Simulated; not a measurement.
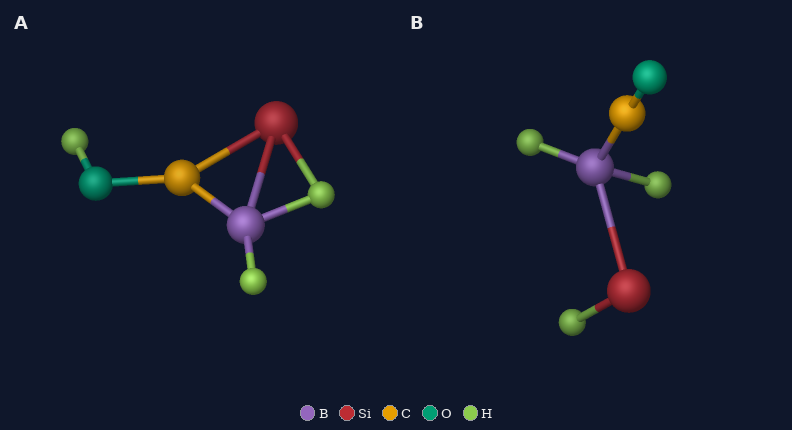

2 stationary structures of one formula. Geometries: PBE0-D4/def2-TZVP. Electronic energies: RHF-CCSD(T) (frozen core)/def2-TZVPP, without zero-point energy. No frequency run is at hand to confirm each as a minimum. Each is one conformer, not always the lowest.

> Which structure is the most stable?

A is lowest (Cs); B lies 0.174 eV above it (C1).

Give E(B) − E(A) in eV at these levels too: B3LYP-D4/def2-TZVPP; PBE0-D4/def2-TZVP; PBE-D4/def2-TZVPP; ωB97M-V/def2-TZVPP; RHF-CCSD(T) (frozen core)/def2-TZVPP; PBE0-D4/def2-TZVPP; r2SCAN-D4/def2-TZVPP.

```csv
level,E(B) − E(A) (eV)
B3LYP-D4/def2-TZVPP,+0.125
PBE0-D4/def2-TZVP,+0.267
PBE-D4/def2-TZVPP,+0.174
ωB97M-V/def2-TZVPP,+0.266
RHF-CCSD(T) (frozen core)/def2-TZVPP,+0.174
PBE0-D4/def2-TZVPP,+0.306
r2SCAN-D4/def2-TZVPP,+0.203
```

Cost: 14 timed runs behind this (inputs of 7 atoms) took 1.6 to 33 s of wall time each (median 3.5 s), on 2 threads of Arm Neoverse V2. The hosts were shared, so the times are rough. The program was a development build.
